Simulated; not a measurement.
# CsGd2: one candidate of a structure search

The task: take a trial cell of CsGd2 to zero force and stress.

Computed with an electronic-structure code (DFT PBE, scalar-relativistic, plane waves, PAW, unless a step's input says otherwise).

## Step 1: The starting structure

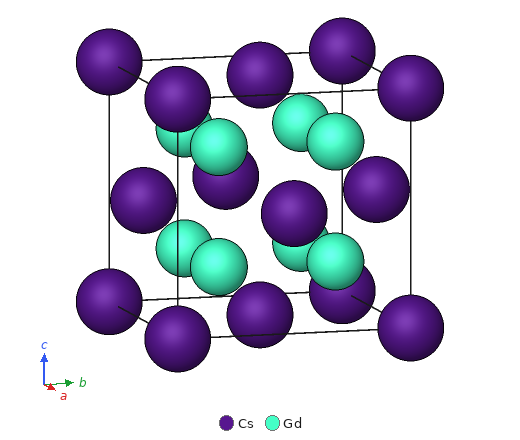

Start, viewed slightly off an axis; caesium purple, gadolinium teal. Atoms on the faces are drawn again on the opposite ones. The cell drawn here is the conventional one.

As a file:

```
Cs Gd
1.0
     0.00000    3.93193    3.93193
     3.93193    0.00000    3.93193
     3.93193    3.93193    0.00000
Cs Gd
1 2
Direct
  0.00000 0.00000 0.00000
  0.25000 0.25000 0.25000
  0.75000 0.75000 0.75000
```

Recipe of the guess: species swapped into a database cell of Rb2Se (Fm-3m, No. 225), with Gd on the Rb sites and Cs on the Se sites. The dimensions are guesses.

## Step 2: The guess as it stands, on a coarse mesh

File input.yaml:

```yaml
crystal:
  lattice:
    - [0.0, 3.93192873, 3.93192873]
    - [3.93192873, 0.0, 3.93192873]
    - [3.93192873, 3.93192873, 0.0]
  atoms:
    - { symbol: Cs, position: [0.0, 0.0, 0.0] }
    - { symbol: Gd, position: [0.25, 0.25, 0.25], spin: 7.0 }
    - { symbol: Gd, position: [0.75, 0.75, 0.75], spin: 7.0 }
basis:
  ecutwfc: 420
kpoints:
  mp_grid: { grid: [4, 4, 4] }
hamiltonian:
  xc: pbe
scf:
  occupations: { method: gaussian, width: 0.1 }
  lower_state_search: "off"
output:
  forces: true
  stress: true
  eigenvalues: true
  populations: true
magnetization:
  spin_polarized: true
```

Started as:

```bash
> dft run input.yaml --threads 1 --pin off --max-ram 2560MiB --backend cpu --events-out ev --progress --plain --runs-dir out
```

The program printed, shortened:

```text
Warning: RAYON_NUM_THREADS=1 ignored (pool sized by the plan → 1); use --threads N
Gd: projections on atomic orbitals take those of the free atom [Kr 4d10] 4f7 5s2 5p6 5d1 6s2, of charge +0.00 (hamiltonian.pseudopotentials.projection_atoms); the dataset's partial waves leave at most 2.5e-4 of an orbital's norm unspanned inside its sphere
[...]
Pseudopotentials: kind: paw
Pseudopotential: Cs, paw, valence charge 9, recommended cutoff 420 eV (normal), Cs.paw
Pseudopotential: Gd, paw, valence charge 18, recommended cutoff 420 eV (normal), Gd.paw
Functional definition: PBE
[...]
Crystal: 3 atoms, lattice volume = 121.576 Å³
Basis set: ecut = 420 eV, 2421 PW (Γ), exchange–correlation on 80×80×80 points (8 copies of the dense FFT grid, shifted against one another)
Bands: 36, of which v1, the nominal top of the filled ones, is band 23 counted from 1 (22 counted from 0)
Symmetry: 48 space group operations
Space group: Fm-3m (ITA 225), of the structure as read, at distance tolerance 5.0e-5 Å
Magnetic group: BNS 225.116 (UNI 1618), of the structure as read, at distance tolerance 5.0e-5 Å
k-points: 8 of 64
[...]
Starting moments: Σ|m| = 14 μB on 2 of 3 sites
[...]
SCF iter   1: F=—  HF=-24326.720709 eV  |F-HF|=—  |Δ(HF+E_count)|=         —  Δρ=1.75e-1 (↑1.75e-1 ↓1.67e-1)  dr2=7.01e-1  dr2_m=3.25e1  M=15.163 μB ∫|m|=15.163 μB  β_m=1.00  ethr=1.65e-3  ⟨swp⟩=1.0  Hψ=3146  notcnv=0
[...]
spin-set hold released at iteration 10 (site moments contracting): the magnetisation degrees of freedom join the quasi-Newton model from the next iteration; the mixer history was flushed
[...]
SCF iter  18: F=-24331.653304 eV  HF=-24331.653304 eV  |F-HF|=9.38e-9  |Δ(HF+E_count)|=   1.36e-8  Δρ=1.85e-6 (↑9.28e-7 ↓1.85e-6)  dr2=1.70e-8  dr2_m=3.98e-10  M=14.598 μB ∫|m|=14.622 μB  ethr=2.22e-10  ⟨swp⟩=8.8  Hψ=2344  notcnv=0
[...]
SCF converged after 18 iterations
Magnetization: 14.5976 μB (29.7988 up, 15.2012 down)
Absolute magnetization: 14.6218 μB (∫|ρ↑−ρ↓|, with the PAW one-centre terms)
Spin contamination: 0.0407 ħ² per cell (⟨S²⟩ above its minimum at these occupations)
Per-site moments (μB) at R_I (Å): [(0.023957712299583954, 1.4046244434955775), (7.064926739497084, 1.4046244434955777), (7.064926739497085, 1.4046244434955775)]
Free energy (F): -24331.653304 eV
[...]
E sigma→0 (E₀):  -24331.639611 eV
Entropy (-TS):   -0.027386 eV (-9.129 meV/atom)
Fermi energy:    9.295518 eV
[...]
--- Forces (eV/Å), atoms counted from 1 ---
  atom   1  Cs    -0.00000000     0.00000000    -0.00000000
  atom   2  Gd     0.00000000    -0.00000000     0.00000000
  atom   3  Gd     0.00000000    -0.00000000     0.00000000
[...]
--- Stress (GPa, compression-positive) ---
        0.814068      -0.000000      -0.000000
       -0.000000       0.814068      -0.000000
       -0.000000      -0.000000       0.814068
  P = ⅓ Tr σ = 0.8141 GPa (8.141 kbar)
--- Band table (eV; the first three rows and the last of 16) ---
[...]
--- Löwdin populations: 3 sites ---
  site symbol       q [e]    m [muB]
     0     Cs      8.1707    -0.0115
     1     Gd     18.1866     7.3047
     2     Gd     18.1866     7.3047
  spilling = 0.010136 (of n_electrons = 45.000000)
```

Run time: 6.8 s. Hardware: 1 thread of AMD EPYC 7R43 (Zen 3), shared host; peak memory 0.48 GiB.

By site:

```tsv
atom	moment in the atom's sphere (μB)	Löwdin electrons
Cs1	0.02	8.17
Gd2	7.06	18.19
Gd3	7.06	18.19
```

The Löwdin counts miss 0.46 of the 45 electrons, which the atomic orbitals do not span, so they are no charges.

From the probe: pressure 0.8 GPa, largest force 0.00 eV/Å, gap on this mesh none (metal). The relaxation goes to the converged mesh at once.

## Step 3: Full relaxation

File input.yaml:

```yaml
crystal:
  lattice:
    - [0.0, 3.93192873, 3.93192873]
    - [3.93192873, 0.0, 3.93192873]
    - [3.93192873, 3.93192873, 0.0]
  atoms:
    - { symbol: Cs, position: [0.0, 0.0, 0.0] }
    - { symbol: Gd, position: [0.25, 0.25, 0.25], spin: 7.77 }
    - { symbol: Gd, position: [0.75, 0.75, 0.75], spin: 7.77 }
basis:
  ecutwfc: 420
kpoints:
  mp_grid: { grid: [10, 10, 10] }
hamiltonian:
  xc: pbe
scf:
  occupations: { method: gaussian, width: 0.1 }
output:
  forces: true
  stress: true
  eigenvalues: true
  populations: true
  write_density: true
  write_potential: true
  elf: true
  volumetric_format: npy
magnetization:
  spin_polarized: true
relax:
  adjacent_minimum: "off"
  f_tol: 0.01
  max_steps: 80
  cell: { stress_tol: 0.05 }
```

Started as:

```bash
> dft run input.yaml --threads 1 --pin off --max-ram 2560MiB --backend cpu --events-out ev --progress --plain --runs-dir out
```

The program printed:

```text
Warning: RAYON_NUM_THREADS=1 ignored (pool sized by the plan → 1); use --threads N
Gd: projections on atomic orbitals take those of the free atom [Kr 4d10] 4f7 5s2 5p6 5d1 6s2, of charge +0.00 (hamiltonian.pseudopotentials.projection_atoms); the dataset's partial waves leave at most 2.5e-4 of an orbital's norm unspanned inside its sphere
Engine: dft, x86_64-unknown-linux-gnu
[... 4 set-up lines as earlier in the session ...]
  parameter kappa = 0.804
  parameter beta = 0.06672455060314922
  exchange = pbe_x(kappa = kappa, mu = beta*pi^2/3)
  correlation = pbe_c(beta = beta)
Crystal: 3 atoms, lattice volume = 121.576 Å³
Basis set: ecut = 420 eV, 2421 PW (Γ), exchange–correlation on 80×80×80 points (8 copies of the dense FFT grid, shifted against one another)
Bands: 37, of which v1, the nominal top of the filled ones, is band 23 counted from 1 (22 counted from 0)
[... 2 set-up lines as earlier in the session ...]
Magnetic group: BNS 225.116 (UNI 1618), of the structure as read, at distance tolerance 5.0e-5 Å
k-points: 47 of 1000
Non-local potential: Cs, projectors of the file, l = 0: 3, l = 1: 2, l = 2: 2, l = 3: 2
Non-local potential: Gd, projectors of the file, l = 0: 3, l = 1: 2, l = 2: 2, l = 3: 3
PAW form: soft (Blöchl's): semilocal exchange-correlation on the pseudo side does not see the compensation charge
PAW one-centre angular grid: Cs, 194 points (default); XC on 64 Gauss nodes
PAW one-centre angular grid: Gd, 590 points (default); XC on 64 Gauss nodes
Initial density: superposition of atomic densities (chi_scale 0.1, normalization cell)
Starting moments: Σ|m| = 15.54 μB on 2 of 3 sites
Initial wavefunctions: pseudopotential atomic-orbital guess
Functional: x = pbe(κ = 0.804, μ = 0.2195149727645171), c = pbe(β = 0.06672455060314922)
iter 1 solved again at ethr=1.25e-3 eV; its pass at ethr=3.10e-3 eV (dr2=5.65e-1 eV) is discarded
SCF iter   1: F=—  HF=-24331.616624 eV  |F-HF|=—  |Δ(HF+E_count)|=         —  Δρ=1.71e-2 (↑1.09e-2 ↓1.71e-2)  dr2=5.60e-1  dr2_m=1.37e-1  M=14.446 μB ∫|m|=14.449 μB  β_m=0.30  ethr=1.25e-3  ⟨swp⟩=1.0  Hψ=18283  notcnv=0
Mixer restart at iter 1: flushing history
preconditioner: auto → Kerker (q_TF=auto, 2.312 Å⁻¹)  [metal: Δε(μ)=0.004 eV  Ē_g=5.789 eV  σ=0.100 eV  W_gap=0.02  n_scr=26 (ndim 8)  ℏωp=17.5 eV  f_vac=0.000  D(μ)=8.45/eV (n_scr^D=88)]
spin=Collinear: Kerker preconditioning applied to the charge; magnetization (m = ρ↑ − ρ↓) channel mixes plain (no charge-response kernel on spin).
SCF iter   2: F=—  HF=-24331.602450 eV  |F-HF|=—  |Δ(HF+E_count)|=   1.42e-2  Δρ=1.43e-2 (↑8.26e-3 ↓1.43e-2)  dr2=3.86e-1  dr2_m=8.86e-2  M=14.461 μB ∫|m|=14.467 μB  β_m=0.59  ethr=1.25e-3  ⟨swp⟩=1.5  Hψ=3727  notcnv=0
SCF iter   3: F=—  HF=-24331.643218 eV  |F-HF|=—  |Δ(HF+E_count)|=   4.08e-2  Δρ=3.13e-3 (↑3.13e-3 ↓2.66e-3)  dr2=1.64e-2  dr2_m=6.47e-3  M=14.515 μB ∫|m|=14.536 μB  β_m=0.58  ethr=8.58e-4  ⟨swp⟩=3.0  Hψ=7348  notcnv=0
SCF iter   4: F=—  HF=-24331.635601 eV  |F-HF|=—  |Δ(HF+E_count)|=   7.62e-3  Δρ=1.89e-3 (↑1.05e-3 ↓1.89e-3)  dr2=1.03e-2  dr2_m=6.57e-4  M=14.531 μB ∫|m|=14.558 μB  β_m=0.75  ethr=3.65e-5  ⟨swp⟩=2.0  Hψ=6459  notcnv=0  defer=2
SCF iter   5: F=—  HF=-24331.641822 eV  |F-HF|=—  |Δ(HF+E_count)|=   6.22e-3  Δρ=5.55e-4 (↑2.73e-4 ↓5.55e-4)  dr2=9.32e-4  dr2_m=1.08e-4  M=14.539 μB ∫|m|=14.565 μB  β_m=0.88  ethr=2.28e-5  ⟨swp⟩=2.0  Hψ=6272  notcnv=0  defer=4
SCF iter   6: F=—  HF=-24331.642526 eV  |F-HF|=—  |Δ(HF+E_count)|=   7.04e-4  Δρ=1.25e-4 (↑9.68e-5 ↓1.25e-4)  dr2=8.67e-5  dr2_m=5.16e-6  M=14.540 μB ∫|m|=14.566 μB  β_m=0.94  ethr=2.07e-6  ⟨swp⟩=2.1  Hψ=6043  notcnv=0  defer=29
SCF iter   7: F=—  HF=-24331.642562 eV  |F-HF|=—  |Δ(HF+E_count)|=   3.62e-5  Δρ=3.89e-5 (↑3.89e-5 ↓2.71e-5)  dr2=8.69e-6  dr2_m=2.37e-7  M=14.539 μB ∫|m|=14.565 μB  β_m=0.97  ethr=1.93e-7  ⟨swp⟩=2.2  Hψ=5427  notcnv=0  defer=45
SCF iter   8: F=—  HF=-24331.642563 eV  |F-HF|=—  |Δ(HF+E_count)|=   1.14e-6  Δρ=9.12e-6 (↑8.25e-6 ↓9.12e-6)  dr2=8.52e-7  dr2_m=9.18e-9  M=14.538 μB ∫|m|=14.564 μB  β_m=0.98  ethr=1.93e-8  ⟨swp⟩=2.7  Hψ=5700  notcnv=0  defer=47
SCF iter   9: F=—  HF=-24331.642563 eV  |F-HF|=—  |Δ(HF+E_count)|=   1.59e-7  Δρ=9.66e-6 (↑3.80e-6 ↓9.66e-6)  dr2=3.02e-7  dr2_m=2.11e-8  M=14.538 μB ∫|m|=14.563 μB  β_m=0.99  ethr=1.89e-9  ⟨swp⟩=2.0  Hψ=5599  notcnv=0  defer=47
SCF iter  10: F=—  HF=-24331.642564 eV  |F-HF|=—  |Δ(HF+E_count)|=   1.80e-7  Δρ=1.70e-6 (↑1.56e-6 ↓1.70e-6)  dr2=3.22e-8  dr2_m=5.65e-10  M=14.538 μB ∫|m|=14.563 μB  β_m=1.00  ethr=6.72e-10  ⟨swp⟩=2.0  Hψ=5617  notcnv=0  defer=46
iter 11 did not close the SCF: its close was put off until two iterations running show no level that it waits for move by more than its bar (scf_convergence_deferred on its scf_iter line)
SCF iter  11: F=-24331.642564 eV  HF=-24331.642564 eV  |F-HF|=1.39e-8  |Δ(HF+E_count)|=   4.27e-9  Δρ=2.31e-6 (↑5.99e-7 ↓2.31e-6)  dr2=1.08e-8  dr2_m=9.60e-10  M=14.538 μB ∫|m|=14.563 μB  β_m=0.98  ethr=7.15e-11  ⟨swp⟩=9.8  Hψ=22072  notcnv=0
iter 12 did not close the SCF: its close was put off until two iterations running show no level that it waits for move by more than its bar (scf_convergence_deferred on its scf_iter line)
SCF iter  12: F=-24331.642564 eV  HF=-24331.642564 eV  |F-HF|=3.06e-9  |Δ(HF+E_count)|=   1.31e-9  Δρ=1.70e-6 (↑1.38e-7 ↓1.70e-6)  dr2=3.44e-9  dr2_m=8.54e-10  M=14.538 μB ∫|m|=14.563 μB  β_m=0.95  ethr=2.40e-11  ⟨swp⟩=5.9  Hψ=17287  notcnv=0
SCF iter  13: F=-24331.642564 eV  HF=-24331.642564 eV  |F-HF|=1.82e-11  |Δ(HF+E_count)|=  2.87e-10  Δρ=1.96e-7 (↑5.00e-8 ↓1.96e-7)  dr2=4.06e-11  dr2_m=1.23e-11  M=14.538 μB ∫|m|=14.563 μB  ethr=7.65e-12  ⟨swp⟩=5.5  Hψ=16739  notcnv=0
SCF 1 converged in 13 iterations: F = -24331.642564 eV  dr2 = 4.06e-11
relax step   1: F+E_penalty+E_count = -24331.64256353 eV  Δ(F+E_penalty+E_count) = +0.000e0 eV  max|allowed force component| = 5.782e-18 eV/Å  Δτ_max = 0.0000 Å  P = +0.746 GPa  Ω = 121.576 Å³  (13 SCF iters, dr2 threshold 1.00e-7 eV, accepted)
[... 16 lines left out ...]
relax step   2: F+E_penalty+E_count = -24331.65265652 eV  Δ(F+E_penalty+E_count) = -1.009e-2 eV  max|allowed force component| = 2.467e-17 eV/Å  Δτ_max = 0.0000 Å  P = +0.446 GPa  Ω = 124.393 Å³  energy of the carried Pulay correction = -3.253e-4 eV  (8 SCF iters, dr2 threshold 3.00e-7 eV, accepted)
[... 15 lines left out ...]
relax step   3: F+E_penalty+E_count = -24331.65880882 eV  Δ(F+E_penalty+E_count) = -6.152e-3 eV  max|allowed force component| = 4.742e-17 eV/Å  Δτ_max = 0.0000 Å  P = +0.049 GPa  Ω = 128.830 Å³  energy of the carried Pulay correction = -8.229e-4 eV  (9 SCF iters, dr2 threshold 3.00e-7 eV, accepted)
[... 13 lines left out ...]
relax step   4: F+E_penalty+E_count = -24331.65976898 eV  Δ(F+E_penalty+E_count) = -9.602e-4 eV  max|allowed force component| = 5.281e-17 eV/Å  Δτ_max = 0.0000 Å  P = +0.056 GPa  Ω = 128.830 Å³  stress off target by 5.58e-2 GPa  SCF on the basis re-selected at this cell (its energy is not comparable with the rows above)  (8 SCF iters)
[... 15 lines left out ...]
relax step   5: F+E_penalty+E_count = -24331.65982043 eV  Δ(F+E_penalty+E_count) = -5.145e-5 eV  max|allowed force component| = 5.320e-17 eV/Å  Δτ_max = 0.0000 Å  P = +0.006 GPa  Ω = 129.479 Å³  energy of the carried Pulay correction = -7.224e-5 eV  (8 SCF iters, dr2 threshold 7.79e-9 eV, accepted)
[... 12 lines left out ...]
relax step   6: F+E_penalty+E_count = -24331.65988959 eV  Δ(F+E_penalty+E_count) = -6.916e-5 eV  max|allowed force component| = 4.819e-17 eV/Å  Δτ_max = 0.0000 Å  P = +0.006 GPa  Ω = 129.479 Å³  stress off target by 5.65e-3 GPa  SCF on the basis re-selected at this cell (its energy is not comparable with the rows above)  (7 SCF iters)
basis re-selected at this cell: Δ(F+E_penalty+E_count) = -6.916e-5 eV, ΔP = +0.000 GPa vs the last step (what re-selecting the basis moved, of the pressure what is left beyond the Pulay correction that the steps carried, after the strain that the cell walked since its last selection, with what the two solves' SCF thresholds leave and, on support functions, any second-order correction that the steps lacked; it is no measure of the basis error at this ecutwfc). This SCF's stress stands 5.65e-3 GPa from its target on what of the cell is left free (relax.cell.stress_tol is 5.00e-2 GPa) and its largest allowed force component is 4.82e-17 eV/Å (relax.f_tol is 1.00e-2 eV/Å): within both
SCF converged after 7 iterations
Magnetization: 14.5965 μB (29.7983 up, 15.2017 down)
Absolute magnetization: 14.6202 μB (∫|ρ↑−ρ↓|, with the PAW one-centre terms)
Spin contamination: 0.0489 ħ² per cell (⟨S²⟩ above its minimum at these occupations)
Per-site moments (μB) at R_I (Å): [(0.020431410477499773, 1.4344231808072705), (7.068649305908187, 1.4344231808072712), (7.0686493059081865, 1.4344231808072705)]
Free energy (F): -24331.659890 eV
Harris-Foulkes:  -24331.659890 eV  (|F-HF|=7.28e-12)
Internal energy: -24331.626647 eV  (E = F + TS)
E sigma→0 (E₀):  -24331.643268 eV
Entropy (-TS):   -0.033243 eV (-11.081 meV/atom)
Fermi energy:    8.634288 eV
--- Per-component energies (eV) ---
  E_band       = -231.496634
  E_kinetic    = 935.988114
  E_local      = -5451.764129  (includes V_loc(G=0)·N_el)
  E_nonlocal   = 628.169435
  E_hartree    = 2259.685749
  E_xc         = -633.569717
  E_vxc        = -623.272528  (∫ρ·V_xc dr)
  E_paw        = -17974.598069  (= ΣΔE_a)
  E_vpaw       = -239.989017  (= ΣTr[D̂ρ^β])
  E_aug_tail   = -0.000001  (compensation charges beyond the density's cutoff)
  E_ewald      = -4095.538028
  E_smearing   = -0.033243  (= −TS)
  E_closure    = -0.000000  (closes the sum)
  Σ components = -24331.659890   (vs F -24331.659890, Δ=0.00e0)
--- Forces (eV/Å), atoms counted from 1 ---
  atom   1  Cs     0.00000000     0.00000000    -0.00000000
  atom   2  Gd    -0.00000000    -0.00000000    -0.00000000
  atom   3  Gd     0.00000000     0.00000000     0.00000000
  max |Σ_I F_I| component: 5.78e-18 eV/Å
--- Stress (GPa, compression-positive) ---
        0.005652      -0.000000      -0.000000
       -0.000000       0.005652      -0.000000
       -0.000000      -0.000000       0.005652
  P = ⅓ Tr σ = 0.0057 GPa (0.057 kbar)
--- Band table (eV; the first three rows and the last of 94) ---
  k-point 0 ↑: bands = ["-37.0453", "-37.0307", "-14.5664", "-14.5664", "-14.5664", "-14.4642", "-14.4642", "-14.4642", "-14.3417", "-1.4306", "-1.4306", "-1.4306", "3.7830", "3.7884", "3.7884", "3.7884", "3.7960", "3.8018", "3.8018", "3.8018", "3.8172", "3.8172", "3.8172", "3.8281", "3.8281", "3.8281", "5.2889", "7.5234", "7.5234", "9.4208", "9.4208", "9.4208", "9.9714", "9.9714", "9.9714", "11.7037", "11.7037"]
[... 3 lines left out ...]
--- Relaxed structure (4 steps of the walk, 4 accepted, 2 SCFs on fresh bases) ---
  F+E_penalty+E_count = -24331.65988959 eV   max|allowed force component| = 4.819e-17 eV/Å   (the final SCF, on the basis selected at the relaxed cell)
  cell:  # Å, volume = 129.4786 Å³
    - [8.542709673901513e-34, 4.015343561555962, 4.015343561555962]
    - [4.015343561555962, 7.229059071670619e-34, 4.015343561555962]
    - [4.015343561555962, 4.015343561555962, 3.351799415389131e-34]
  atoms:
    - { symbol: Cs, position: [1.8712582922800997e-34, -1.1467356542329988e-34, -3.1969986593169892e-34] }
    - { symbol: Gd, position: [0.25, 0.25, 0.25] }
    - { symbol: Gd, position: [0.7500000000000001, 0.7500000000000001, 0.7500000000000001] }
--- Löwdin populations: 3 sites ---
  site symbol       q [e]    m [muB]
     0     Cs      8.2388    -0.0128
     1     Gd     18.1521     7.3059
     2     Gd     18.1521     7.3059
  spilling = 0.010156 (of n_electrons = 45.000000)
```

Wall time 2.5 min (1 thread of AMD EPYC 7R43 (Zen 3), shared host); peak memory 0.69 GiB.

The steps of the relaxation:

| step | E - E(step 1) (eV/cell) | largest force component (eV/Å) | pressure (GPa) | volume (Å³) |
| --- | --- | --- | --- | --- |
| 1 | 0.0000 | 0.0000 | 0.75 | 121.58 |
| 2 | -0.0101 | 0.0000 | 0.45 | 124.39 |
| 3 | -0.0162 | 0.0000 | 0.05 | 128.83 |
| 4 | -0.0172 | 0.0000 | 0.06 | 128.83 |
| 5 | -0.0173 | 0.0000 | 0.01 | 129.48 |
| 6 | -0.0173 | 0.0000 | 0.01 | 129.48 |

Step 1 is the start. Steps 4, 6 each repeat the geometry before them on a plane-wave basis chosen anew, so the energy can jump there without any move.

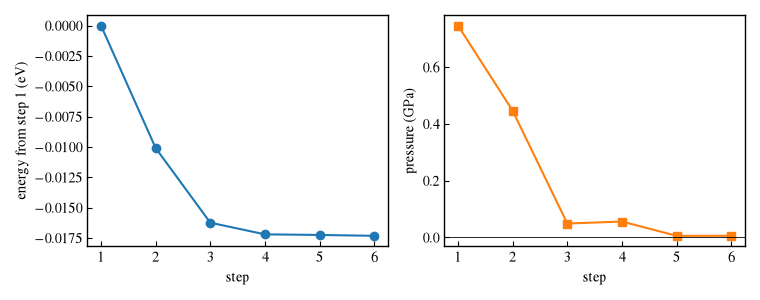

Energy and pressure along the relaxation.

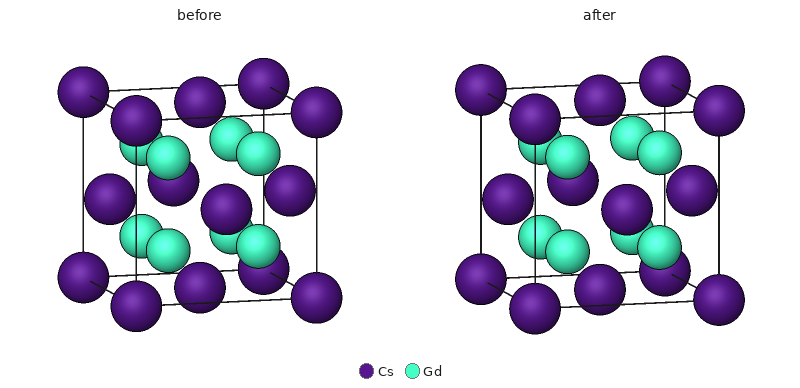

Before and after, at one scale.

Lengths and angles in the start's conventional setting:

|  | before | after | change |
| --- | --- | --- | --- |
| a (Å) | 7.864 | 8.031 | +2.1 % |
| b (Å) | 7.864 | 8.031 | +2.1 % |
| c (Å) | 7.864 | 8.031 | +2.1 % |
| volume (Å³/atom) | 40.53 | 43.16 | +6.5 % |
| shortest distance (Å) | 3.405 | 3.477 | +2.1 % |
| space group (0.01 Å) | Fm-3m | Fm-3m | same |

Forces and stress were held to the start's 48 operations: a distortion of lower symmetry was not tested.

Site by site:

```tsv
atom	moment in the atom's sphere (μB)	Löwdin electrons
Cs1	0.02	8.24
Gd2	7.07	18.15
Gd3	7.07	18.15
```

The Löwdin counts miss 0.46 of the 45 electrons, which the atomic orbitals do not span, so they are no charges.

The maps below are laid out on this run's own conventional cell (a, b, c = 8.031, 8.031, 8.031 Å).

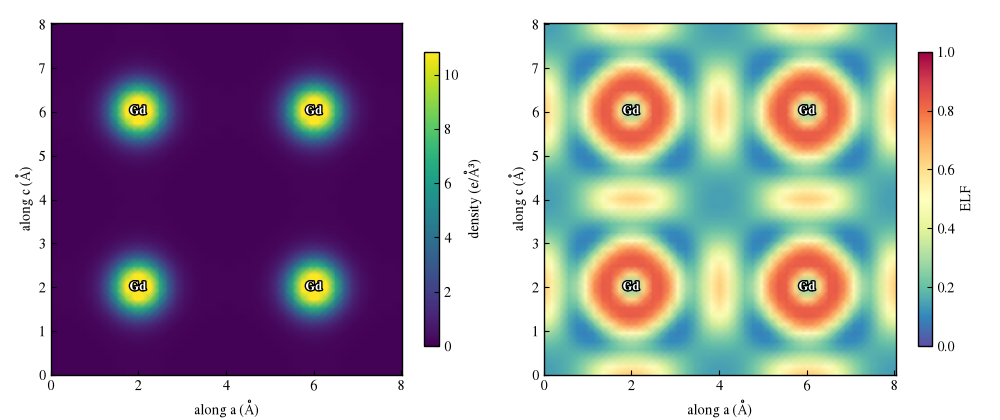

Density (left) and ELF (right) in a lattice plane of the grid's cell (edges 8.03 and 8.03 Å, at 0.250 of the third edge), which holds Gd. Only atoms in the plane are labelled; the density scale stops at 10.84 e/Å³. Both are smooth fields of the valence electrons: close to the nuclei they are not physical.

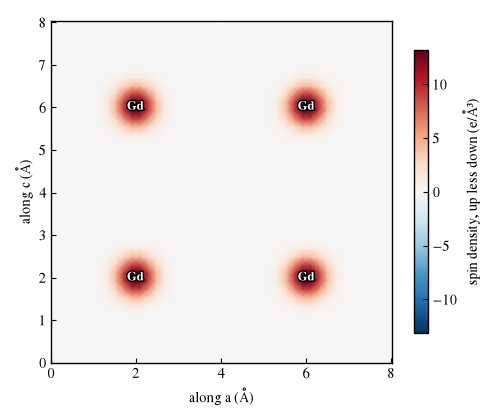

Spin density in a lattice plane of the grid's cell (edges 8.03 and 8.03 Å, at 0.250 of the third edge), which holds Gd.

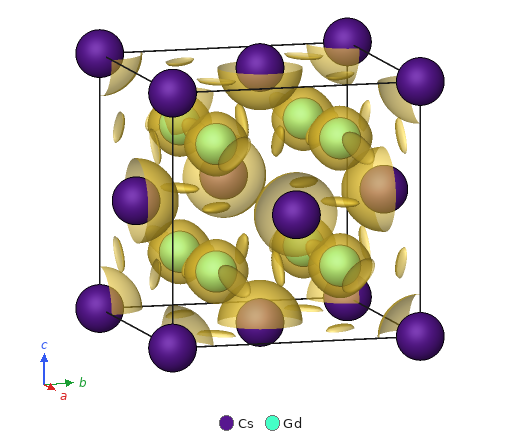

Surface of ELF = 0.58, drawn in one cell.

Outside the cores ELF peaks at 0.64 between the atoms, 2.0 Å from Gd.

[end of part 1 of 2]
